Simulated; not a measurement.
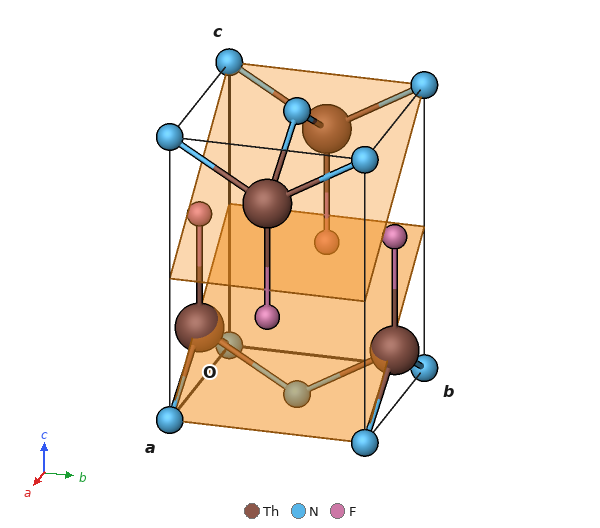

Every member of one family of equally spaced planes, hx + ky + lz = a whole number, that cuts the unit cell is shaded (one member passes through the origin O, touching the cell only at an edge or corner). Crystal: ThNF, the end point of a relaxation at fixed volume with the program, DFT PBEsol, scalar-relativistic, plane waves, PAW; the starting structure was generated, so it need not be a known form of this composition. All values are computed from the atomic coordinates in the standard setting (tolerance 0.002 Å).

a = 3.988 Å, b = 3.988 Å, c = 5.994 Å, α = 90.00°, β = 90.00°, γ = 90.00°.

Question: Index the planes.

Answer: (1 0 2); the opposite sign names the same planes. The member next to the origin meets the axes a at 1, b never, c at 1/2.

Question: What is the spacing?

Answer: d = 2.396 Å.

Question: Which atoms of the cell lie in these planes (within 0.03 Å)?

Answer: 1 of the 2 N.

Question: The space group is P4/nmm (No. 129, origin choice 1). How many reflections hkl are equivalent to this one (itself included), and does it occur?

Answer: 8 reflections are equivalent in the Laue class 4/mmm. The space group allows the reflection.

Timing: the PBEsol fixed-volume relaxation behind this (6 atoms in its input) needed 7.4 s (wall time) on 4 threads (processor not recorded). The program was a development build.
